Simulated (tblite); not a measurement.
**Geometry relaxation, with input and output: C5H9FOS**

The run: geometry relaxation of C5H9FOS, SMILES O=[S@]1CCC[C@@H]1CF. Method and program: GFN2-xTB geometry optimisation, gas phase (tblite 0.8.0).

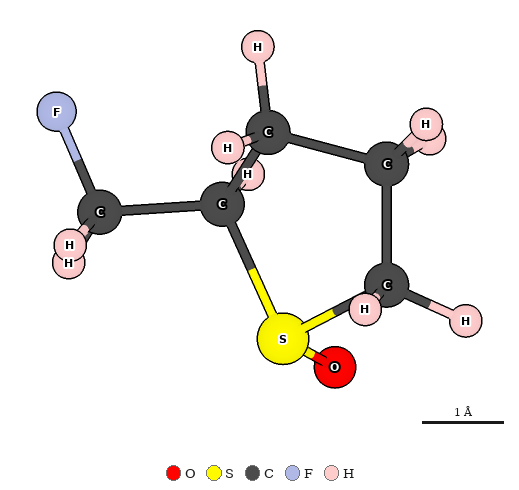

Fig. 1: The starting structure (ball-and-stick view, seen at a tilt). Bond lengths as drawn: C–C 1.51 to 1.53 Å, C–F 1.36 Å, C–H 1.09 to 1.11 Å, C–S 1.83 to 1.84 Å and O–S 1.49 Å.

Input:
```
{"job": {"xc": "GFN2-xTB", "basis": "xTB", "kind": "relax"}, "charge": 0, "multiplicity": 1}
O     -0.790200     1.922500    -1.724300
S     -0.300300     1.574600    -0.365500
C     -1.635300     0.690900     0.521100
C     -1.416400    -0.784900     0.313000
C      0.086000    -0.987000     0.439700
C      0.687800     0.029900    -0.533900
C      2.157500     0.312200    -0.265200
F      2.864600    -0.846800    -0.371500
H     -1.562900     0.962100     1.576700
H     -2.616900     1.024100     0.138000
H     -1.767700    -1.107500    -0.671700
H     -1.961200    -1.384300     1.069800
H      0.409100    -0.797800     1.473200
H      0.385000    -2.007700     0.167400
H      0.561200    -0.319100    -1.557400
H      2.321900     0.704500     0.758400
H      2.570900     1.026300    -0.977800
```

The first line tells a small driver script what to run in tblite; the rest is the geometry in Å.

Machine: 1 CPU thread, shared host.

Launch command:
```bash
OMP_NUM_THREADS=1 python <driver script> task.json out
```

What the program printed:
```
step      E/eV     max force
  0    -743.68676    1.481
  1    -743.73934    0.662
  2    -743.74754    0.179
  3    -743.75096    0.152
  4    -743.75311    0.134
  5    -743.75524    0.159
  6    -743.75641    0.115
  7    -743.75707    0.065
  8    -743.75755    0.064
  9    -743.75793    0.053
 10    -743.75813    0.037
 11    -743.75813    0.037
 12    -743.75820    0.025
 13    -743.75836    0.030
 14    -743.75841    0.038
 15    -743.75851    0.035
 16    -743.75857    0.020
 17    -743.75864    0.019
 18    -743.75869    0.017
 19    -743.75874    0.022
 20    -743.75879    0.017
 21    -743.75885    0.018
 22    -743.75892    0.018
 23    -743.75897    0.019
 24    -743.75902    0.017
 25    -743.75907    0.016
 26    -743.75913    0.017
 27    -743.75921    0.019
 28    -743.75929    0.018
 29    -743.75937    0.022
 30    -743.75945    0.025
 31    -743.75953    0.024
 32    -743.75962    0.024
 33    -743.75971    0.025
 34    -743.75979    0.021
 35    -743.75986    0.017
 36    -743.75992    0.017
 37    -743.75996    0.017
 38    -743.76003    0.021
 39    -743.76011    0.026
 40    -743.76018    0.021
 41    -743.76025    0.018
 42    -743.76032    0.021
 43    -743.76038    0.022
 44    -743.76044    0.024
 45    -743.76049    0.022
 46    -743.76054    0.020
 47    -743.76059    0.020
 48    -743.76067    0.025
 49    -743.76074    0.022
 50    -743.76080    0.020
 51    -743.76086    0.020
 52    -743.76091    0.014
 53    -743.76094    0.012
 54    -743.76096    0.009
 55    -743.76096    0.007
 56    -743.76097    0.007
 57    -743.76098    0.008
 58    -743.76099    0.009
 59    -743.76100    0.010
 60    -743.76102    0.010
 61    -743.76104    0.012
 62    -743.76106    0.011
 63    -743.76108    0.010
 64    -743.76109    0.012
 65    -743.76112    0.011
 66    -743.76114    0.014
 67    -743.76117    0.011
 68    -743.76120    0.013
 69    -743.76123    0.016
 70    -743.76126    0.017
 71    -743.76131    0.018
 72    -743.76135    0.015
 73    -743.76137    0.014
 74    -743.76140    0.012
 75    -743.76142    0.015
 76    -743.76144    0.015
 77    -743.76146    0.011
 78    -743.76148    0.009
 79    -743.76149    0.008
 80    -743.76149    0.007
 81    -743.76150    0.007
 82    -743.76151    0.008
 83    -743.76152    0.007
 84    -743.76153    0.007
 85    -743.76153    0.008
 86    -743.76154    0.007
 87    -743.76155    0.007
 88    -743.76156    0.007
 89    -743.76157    0.005
 90    -743.76157    0.005
 91    -743.76157    0.003
```

Trajectory as extended XYZ (Å, eV, eV/Å), 12 frames, from step=0 to step=91:
```
17
Properties=species:S:1:pos:R:3:forces:R:3 step=0 energy=-743.68676
O    -0.7902    1.9225   -1.7243    0.3150  -0.4270   0.9930
S    -0.3003    1.5746   -0.3655   -0.1710   1.0970  -0.9800
C    -1.6353    0.6909    0.5211   -1.0550   0.0690  -0.0160
C    -1.4164   -0.7849    0.3130   -0.2440  -0.7170   0.5230
C     0.0860   -0.9870    0.4397    0.0900  -0.1300  -0.2210
C     0.6878    0.0299   -0.5339    0.2800  -0.5730   0.3570
C     2.1575    0.3122   -0.2652   -0.2720   0.3980   0.3930
F     2.8646   -0.8468   -0.3715    0.3020  -0.2440  -0.0230
H    -1.5629    0.9621    1.5767    0.0970   0.0190  -0.1230
H    -2.6169    1.0241    0.1380    0.4970  -0.0180   0.1310
H    -1.7677   -1.1075   -0.6717    0.0880   0.1320   0.0480
H    -1.9612   -1.3843    1.0698    0.1880   0.2620  -0.3210
H     0.4091   -0.7978    1.4732   -0.0180   0.0400  -0.2700
H     0.3850   -2.0077    0.1674   -0.0190   0.2180   0.0880
H     0.5612   -0.3191   -1.5574   -0.0230   0.0500  -0.1390
H     2.3219    0.7045    0.7584   -0.1100  -0.2010  -0.2650
H     2.5709    1.0263   -0.9778    0.0550   0.0240  -0.1750
17
Properties=species:S:1:pos:R:3:forces:R:3 step=8 energy=-743.75755
O    -0.7875    1.8987   -1.7113   -0.0100  -0.0250  -0.0140
S    -0.3058    1.5984   -0.3652    0.0400   0.0180   0.0030
C    -1.6613    0.6879    0.5241    0.0080  -0.0370   0.0270
C    -1.4258   -0.7986    0.3266    0.0200   0.0040  -0.0180
C     0.0821   -0.9923    0.4310   -0.0110  -0.0060   0.0210
C     0.6948    0.0167   -0.5249    0.0180  -0.0610  -0.0100
C     2.1571    0.3114   -0.2594    0.0000  -0.0050  -0.0030
F     2.9032   -0.8409   -0.3669    0.0000   0.0160   0.0010
H    -1.5601    0.9692    1.5709   -0.0270   0.0110   0.0100
H    -2.6128    1.0390    0.1340    0.0070   0.0040   0.0050
H    -1.7629   -1.0980   -0.6676   -0.0240   0.0020   0.0110
H    -1.9644   -1.3903    1.0686    0.0100   0.0130  -0.0230
H     0.4147   -0.7879    1.4516    0.0040   0.0030   0.0060
H     0.3871   -2.0075    0.1720   -0.0230   0.0180   0.0020
H     0.5596   -0.2987   -1.5614   -0.0160   0.0180  -0.0380
H     2.3110    0.6873    0.7575    0.0080   0.0100   0.0100
H     2.5640    1.0176   -0.9896   -0.0030   0.0170   0.0120
17
Properties=species:S:1:pos:R:3:forces:R:3 step=16 energy=-743.75857
O    -0.7883    1.8888   -1.7117   -0.0080  -0.0010  -0.0090
S    -0.3013    1.5967   -0.3655    0.0030  -0.0200   0.0000
C    -1.6583    0.6887    0.5277   -0.0050  -0.0090   0.0040
C    -1.4251   -0.7970    0.3262    0.0010  -0.0030  -0.0020
C     0.0818   -0.9938    0.4296   -0.0080  -0.0060   0.0090
C     0.6967    0.0123   -0.5277    0.0020  -0.0160   0.0020
C     2.1577    0.3114   -0.2597    0.0030  -0.0010   0.0020
F     2.9085   -0.8374   -0.3669    0.0060   0.0180  -0.0050
H    -1.5661    0.9702    1.5751    0.0070   0.0050   0.0060
H    -2.6077    1.0403    0.1338   -0.0030   0.0130  -0.0060
H    -1.7674   -1.0947   -0.6666   -0.0040   0.0090  -0.0030
H    -1.9637   -1.3898    1.0666    0.0030   0.0060   0.0010
H     0.4146   -0.7874    1.4497    0.0080  -0.0010   0.0040
H     0.3815   -2.0108    0.1740   -0.0040   0.0050  -0.0080
H     0.5576   -0.2967   -1.5664    0.0060   0.0040  -0.0010
H     2.3099    0.6881    0.7576   -0.0060  -0.0030   0.0120
H     2.5626    1.0231   -0.9858   -0.0010   0.0000  -0.0050
17
Properties=species:S:1:pos:R:3:forces:R:3 step=24 energy=-743.75902
O    -0.7932    1.8764   -1.7136   -0.0040   0.0100  -0.0130
S    -0.2994    1.5916   -0.3683    0.0050  -0.0090  -0.0140
C    -1.6564    0.6908    0.5304    0.0040  -0.0030   0.0030
C    -1.4267   -0.7951    0.3275    0.0050   0.0000  -0.0040
C     0.0803   -0.9974    0.4284   -0.0060  -0.0030   0.0010
C     0.6984    0.0067   -0.5290    0.0010  -0.0070   0.0040
C     2.1574    0.3132   -0.2578    0.0010  -0.0010   0.0000
F     2.9201   -0.8269   -0.3708   -0.0090   0.0020   0.0030
H    -1.5640    0.9727    1.5777    0.0080   0.0080   0.0060
H    -2.6026    1.0480    0.1330   -0.0030  -0.0050   0.0100
H    -1.7716   -1.0867   -0.6662    0.0010  -0.0110   0.0030
H    -1.9651   -1.3887    1.0676    0.0000   0.0100  -0.0080
H     0.4168   -0.7923    1.4480   -0.0030  -0.0080  -0.0040
H     0.3747   -2.0156    0.1712   -0.0020   0.0060  -0.0030
H     0.5633   -0.3012   -1.5686   -0.0010  -0.0010   0.0080
H     2.3039    0.6859    0.7620    0.0050  -0.0010   0.0020
H     2.5571    1.0306   -0.9813   -0.0040   0.0120   0.0070
17
Properties=species:S:1:pos:R:3:forces:R:3 step=33 energy=-743.75971
O    -0.8013    1.8585   -1.7304    0.0010  -0.0090  -0.0090
S    -0.2989    1.5866   -0.3855    0.0050  -0.0100  -0.0060
C    -1.6480    0.6960    0.5323   -0.0050  -0.0100   0.0010
C    -1.4287   -0.7914    0.3283    0.0030   0.0000   0.0020
C     0.0774   -1.0051    0.4256   -0.0130   0.0050  -0.0050
C     0.6996   -0.0007   -0.5302    0.0020  -0.0020   0.0110
C     2.1542    0.3193   -0.2500    0.0030  -0.0060  -0.0050
F     2.9322   -0.8084   -0.3785   -0.0050  -0.0020   0.0000
H    -1.5403    0.9814    1.5774    0.0100  -0.0090   0.0000
H    -2.5985    1.0555    0.1479   -0.0080   0.0020   0.0020
H    -1.7770   -1.0821   -0.6651   -0.0010   0.0070   0.0140
H    -1.9715   -1.3799    1.0692    0.0080   0.0010  -0.0050
H     0.4172   -0.8105    1.4464   -0.0030  -0.0010  -0.0230
H     0.3618   -2.0244    0.1598    0.0020   0.0190   0.0080
H     0.5747   -0.3160   -1.5693    0.0050   0.0180   0.0170
H     2.2970    0.6799    0.7749   -0.0140  -0.0060  -0.0040
H     2.5431    1.0535   -0.9627    0.0070   0.0030   0.0030
17
Properties=species:S:1:pos:R:3:forces:R:3 step=41 energy=-743.76025
O    -0.8049    1.8316   -1.7519   -0.0170  -0.0020   0.0030
S    -0.3018    1.5834   -0.4027   -0.0030  -0.0130  -0.0030
C    -1.6429    0.6996    0.5344    0.0040  -0.0080  -0.0030
C    -1.4315   -0.7882    0.3280    0.0090  -0.0030   0.0030
C     0.0741   -1.0072    0.4210    0.0020   0.0010  -0.0100
C     0.7009   -0.0019   -0.5307   -0.0040   0.0030  -0.0050
C     2.1525    0.3227   -0.2428   -0.0080   0.0000   0.0060
F     2.9375   -0.7984   -0.3845   -0.0040   0.0100   0.0060
H    -1.5130    0.9823    1.5779   -0.0070   0.0050  -0.0070
H    -2.5992    1.0617    0.1665    0.0050   0.0060   0.0100
H    -1.7867   -1.0769   -0.6633    0.0100   0.0070   0.0070
H    -1.9720   -1.3757    1.0713   -0.0010   0.0040  -0.0030
H     0.4170   -0.8194    1.4419   -0.0080   0.0060  -0.0140
H     0.3545   -2.0260    0.1512    0.0030   0.0030  -0.0010
H     0.5847   -0.3161   -1.5705   -0.0030  -0.0010  -0.0020
H     2.2855    0.6700    0.7877    0.0150  -0.0050   0.0040
H     2.5383    1.0707   -0.9433    0.0070  -0.0140   0.0080
17
Properties=species:S:1:pos:R:3:forces:R:3 step=49 energy=-743.76074
O    -0.8271    1.8015   -1.7703   -0.0070   0.0010   0.0010
S    -0.3087    1.5794   -0.4223   -0.0070  -0.0060  -0.0010
C    -1.6369    0.7030    0.5383    0.0040   0.0030   0.0000
C    -1.4332   -0.7851    0.3274    0.0120   0.0030  -0.0020
C     0.0715   -1.0087    0.4128    0.0190   0.0120   0.0010
C     0.7023   -0.0023   -0.5349   -0.0010   0.0180  -0.0070
C     2.1512    0.3246   -0.2326   -0.0060  -0.0020  -0.0020
F     2.9406   -0.7921   -0.3846   -0.0030   0.0020   0.0020
H    -1.4889    0.9868    1.5789    0.0000  -0.0040   0.0040
H    -2.5975    1.0705    0.1875    0.0040  -0.0040  -0.0010
H    -1.7923   -1.0687   -0.6636   -0.0090   0.0020   0.0020
H    -1.9716   -1.3723    1.0726   -0.0030   0.0020  -0.0140
H     0.4160   -0.8211    1.4325    0.0060  -0.0100   0.0170
H     0.3515   -2.0270    0.1408   -0.0110   0.0020   0.0020
H     0.5956   -0.3165   -1.5758    0.0110  -0.0060   0.0010
H     2.2803    0.6574    0.8037   -0.0080  -0.0010  -0.0100
H     2.5402    1.0826   -0.9205    0.0000  -0.0130   0.0060
17
Properties=species:S:1:pos:R:3:forces:R:3 step=57 energy=-743.76098
O    -0.8445    1.7849   -1.7797    0.0030  -0.0020  -0.0010
S    -0.3135    1.5779   -0.4341   -0.0020  -0.0040   0.0000
C    -1.6324    0.7059    0.5413   -0.0020   0.0010   0.0020
C    -1.4325   -0.7817    0.3267    0.0020  -0.0020   0.0000
C     0.0718   -1.0081    0.4097    0.0060   0.0000  -0.0040
C     0.7034   -0.0013   -0.5377    0.0000   0.0060  -0.0010
C     2.1502    0.3261   -0.2276    0.0000  -0.0010   0.0000
F     2.9402   -0.7897   -0.3831    0.0010  -0.0010   0.0060
H    -1.4754    0.9879    1.5810    0.0030   0.0020   0.0040
H    -2.5955    1.0738    0.1983   -0.0020   0.0030   0.0010
H    -1.7952   -1.0615   -0.6640    0.0020   0.0020  -0.0040
H    -1.9719   -1.3700    1.0700   -0.0030  -0.0010   0.0010
H     0.4183   -0.8256    1.4301    0.0000  -0.0010   0.0000
H     0.3474   -2.0266    0.1351   -0.0010  -0.0050  -0.0030
H     0.6056   -0.3195   -1.5783   -0.0020  -0.0010   0.0020
H     2.2738    0.6518    0.8113   -0.0010   0.0060  -0.0050
H     2.5432    1.0876   -0.9089   -0.0040  -0.0040   0.0020
17
Properties=species:S:1:pos:R:3:forces:R:3 step=66 energy=-743.76114
O    -0.8523    1.7710   -1.7856   -0.0050   0.0050  -0.0010
S    -0.3168    1.5762   -0.4401    0.0100  -0.0020  -0.0050
C    -1.6297    0.7077    0.5458    0.0040   0.0010  -0.0010
C    -1.4318   -0.7792    0.3255   -0.0010  -0.0060   0.0000
C     0.0717   -1.0097    0.4071    0.0070   0.0030  -0.0070
C     0.7032   -0.0016   -0.5388    0.0040   0.0130  -0.0030
C     2.1485    0.3276   -0.2248    0.0030   0.0040   0.0010
F     2.9384   -0.7899   -0.3686    0.0020   0.0060   0.0040
H    -1.4641    0.9891    1.5843    0.0040  -0.0040   0.0040
H    -2.5950    1.0771    0.2107    0.0000   0.0000   0.0000
H    -1.7923   -1.0521   -0.6678   -0.0090  -0.0030  -0.0030
H    -1.9733   -1.3706    1.0643   -0.0080  -0.0040   0.0070
H     0.4218   -0.8321    1.4271   -0.0080  -0.0010   0.0010
H     0.3446   -2.0275    0.1271   -0.0030  -0.0060   0.0030
H     0.6078   -0.3202   -1.5795    0.0010   0.0010   0.0040
H     2.2675    0.6612    0.8121   -0.0010   0.0010   0.0000
H     2.5447    1.0849   -0.9088    0.0000  -0.0070  -0.0050
17
Properties=species:S:1:pos:R:3:forces:R:3 step=74 energy=-743.76140
O    -0.8672    1.7539   -1.7930    0.0010   0.0020   0.0050
S    -0.3203    1.5740   -0.4499    0.0100  -0.0070  -0.0010
C    -1.6222    0.7087    0.5522   -0.0010   0.0070  -0.0040
C    -1.4330   -0.7775    0.3218   -0.0030   0.0020   0.0010
C     0.0700   -1.0134    0.4003    0.0020   0.0040  -0.0020
C     0.7045   -0.0019   -0.5410    0.0000   0.0020  -0.0070
C     2.1475    0.3322   -0.2202   -0.0040  -0.0010   0.0000
F     2.9398   -0.7868   -0.3377   -0.0040   0.0000   0.0020
H    -1.4400    0.9853    1.5893   -0.0030  -0.0060  -0.0010
H    -2.5903    1.0828    0.2310   -0.0050   0.0050   0.0050
H    -1.7974   -1.0408   -0.6729    0.0000  -0.0040  -0.0010
H    -1.9775   -1.3710    1.0570    0.0030  -0.0030   0.0070
H     0.4197   -0.8423    1.4215    0.0020   0.0010   0.0010
H     0.3389   -2.0312    0.1162    0.0010   0.0010  -0.0020
H     0.6135   -0.3199   -1.5820    0.0070  -0.0050  -0.0050
H     2.2576    0.6833    0.8120   -0.0030   0.0030  -0.0040
H     2.5497    1.0768   -0.9148   -0.0030  -0.0010   0.0070
17
Properties=species:S:1:pos:R:3:forces:R:3 step=82 energy=-743.76151
O    -0.8732    1.7474   -1.7959    0.0010   0.0030   0.0000
S    -0.3205    1.5718   -0.4546   -0.0010  -0.0020  -0.0020
C    -1.6192    0.7095    0.5546    0.0030   0.0070  -0.0010
C    -1.4339   -0.7766    0.3202   -0.0020   0.0030   0.0030
C     0.0690   -1.0147    0.3959    0.0000  -0.0020  -0.0010
C     0.7051   -0.0032   -0.5444   -0.0040   0.0030  -0.0020
C     2.1459    0.3342   -0.2177   -0.0040  -0.0010   0.0000
F     2.9391   -0.7852   -0.3226    0.0020   0.0020   0.0020
H    -1.4294    0.9820    1.5914    0.0010   0.0010  -0.0010
H    -2.5885    1.0884    0.2422    0.0020  -0.0050  -0.0020
H    -1.8011   -1.0379   -0.6741    0.0000  -0.0010   0.0020
H    -1.9769   -1.3704    1.0564    0.0010  -0.0030   0.0020
H     0.4197   -0.8458    1.4171    0.0030   0.0010   0.0000
H     0.3360   -2.0323    0.1100    0.0010  -0.0050  -0.0020
H     0.6199   -0.3231   -1.5854   -0.0010   0.0020  -0.0010
H     2.2499    0.6935    0.8123   -0.0030  -0.0010  -0.0020
H     2.5508    1.0744   -0.9152    0.0020  -0.0020   0.0040
17
Properties=species:S:1:pos:R:3:forces:R:3 step=91 energy=-743.76157
O    -0.8766    1.7462   -1.7981    0.0010  -0.0020   0.0020
S    -0.3205    1.5709   -0.4582   -0.0010  -0.0010   0.0000
C    -1.6163    0.7101    0.5558    0.0000   0.0030   0.0000
C    -1.4338   -0.7762    0.3210    0.0000   0.0020   0.0000
C     0.0690   -1.0163    0.3922    0.0010   0.0000  -0.0020
C     0.7046   -0.0044   -0.5481    0.0000   0.0030   0.0000
C     2.1437    0.3349   -0.2157   -0.0010   0.0010   0.0000
F     2.9389   -0.7839   -0.3112   -0.0010   0.0010   0.0010
H    -1.4219    0.9829    1.5917   -0.0020   0.0000  -0.0010
H    -2.5865    1.0894    0.2466    0.0000  -0.0010   0.0000
H    -1.8040   -1.0365   -0.6723   -0.0010  -0.0020   0.0000
H    -1.9754   -1.3700    1.0583    0.0010   0.0010   0.0020
H     0.4231   -0.8486    1.4125   -0.0010  -0.0030   0.0000
H     0.3339   -2.0341    0.1047    0.0010  -0.0020  -0.0020
H     0.6216   -0.3236   -1.5894    0.0010   0.0010   0.0020
H     2.2408    0.6983    0.8135    0.0010  -0.0010  -0.0010
H     2.5524    1.0729   -0.9131    0.0010  -0.0010   0.0000
```

Key numbers:

```tsv
quantity	value
outcome	converged
total energy	−743.7616 eV
wall time	0.55 s
peak memory	0.2 GiB
```

Hardware used: one thread of Arm Neoverse V1. The machine was shared with other jobs.
